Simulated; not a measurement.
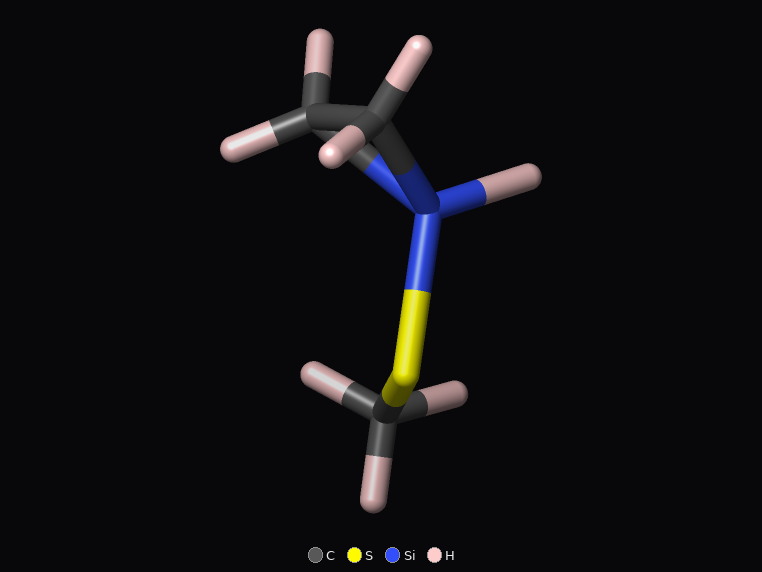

The picture shows the input geometry.

Input file:

```yaml
crystal:
  periodic: [false, false, false]
  atoms:
    - {symbol: C, position_ang: [-1.439946, 1.002240, 1.846722]}
    - {symbol: S, position_ang: [0.347676, 0.739187, 1.637336]}
    - {symbol: Si, position_ang: [0.342129, -0.714833, 0.110030]}
    - {symbol: C, position_ang: [1.670819, -0.625044, -1.161197]}
    - {symbol: C, position_ang: [0.267901, -0.208192, -1.663509]}
    - {symbol: H, position_ang: [-1.885072, 1.394235, 0.933067]}
    - {symbol: H, position_ang: [-1.941439, 0.080889, 2.141845]}
    - {symbol: H, position_ang: [-1.555214, 1.735417, 2.644889]}
    - {symbol: H, position_ang: [-0.217211, -2.032895, 0.485192]}
    - {symbol: H, position_ang: [2.077352, -1.544633, -1.569416]}
    - {symbol: H, position_ang: [2.408335, 0.167829, -1.095509]}
    - {symbol: H, position_ang: [0.144509, 0.841467, -1.908872]}
    - {symbol: H, position_ang: [-0.199439, -0.870468, -2.385778]}
basis:
  gaussian: {orbitals: def2-SVP}
hamiltonian: {xc: {name: revPBE}, dispersion: d4}
md: {timestep: 2 fs, n_steps: 50, ensemble: nvt_langevin, temperature: 1000, initial_velocities: maxwell_boltzmann, friction: 0.01, seed: 550}
```

Command:

```sh
dft run in.yaml --threads 4 --pin off --events-out ev --progress --plain --max-ram 10444MiB
```

Result (its end):

```
mean field -21939.59759378 eV, -806.2653403781 hartree, gradient 1.9e-5 eV, S^2 0.000000; 1 other end points of the search recorded, 0 dependent functions left out
the calculation of the forces begins
reference -21939.59763962 eV, -806.2653420625 hartree; 28, 28 occupied and 90, 90 virtual orbitals, 1339 factors
md step    50: t =   100.00 fs  T =   957.7 K  F+E_penalty+E_count = -21940.50957609 eV  E_kin = 1.609358 eV  (32 SCF iters, 9 dispersion substeps)
Total energy: -21940.50962193 eV, -806.2988567944 hartree
Atom 0 at    -1.574388     0.898952     1.203101 Å, force    -2.293756     0.902353     1.139525 eV/Å
Atom 1 at     0.070710     0.597369     1.914718 Å, force     0.987939     0.021113    -0.956839 eV/Å
Atom 2 at     0.604482    -0.577312     0.137674 Å, force    -0.178110     3.500174     1.258089 eV/Å
Atom 3 at     2.116593    -0.578240    -0.812866 Å, force     0.648394    -2.450762     0.427499 eV/Å
Atom 4 at     0.913168     0.120946    -1.614065 Å, force     1.345427    -0.546394    -0.143753 eV/Å
Atom 5 at    -1.617048     0.808238     0.102338 Å, force     0.112648     0.359725    -0.054000 eV/Å
Atom 6 at    -2.148800     0.046860     1.619789 Å, force    -0.497165     0.163989    -0.230863 eV/Å
Atom 7 at    -2.147486     1.882238     1.576074 Å, force     1.436741    -1.600135    -0.682300 eV/Å
Atom 8 at    -0.149686    -1.663968    -0.115687 Å, force    -2.121160    -3.069875    -0.143893 eV/Å
Atom 9 at     2.415084    -1.725737    -0.666010 Å, force    -0.041572     2.244226    -1.460941 eV/Å
Atom 10 at     2.768691     0.146679    -0.385194 Å, force     1.467313     0.583317     0.271219 eV/Å
Atom 11 at     1.257539     1.230990    -1.701034 Å, force    -0.897115    -1.669074    -0.458998 eV/Å
Atom 12 at     0.626547    -0.543731    -2.524587 Å, force     0.030415     1.561344     1.035255 eV/Å
Dipole moment:    -0.152620    -0.056731    -0.074945 e Å
```

Self-consistency was reached.

Run time: the calculation behind this (13 atoms in its input) took 52 s of wall time on 4 threads of Arm Neoverse V2. The host was shared, and the program was a development build.
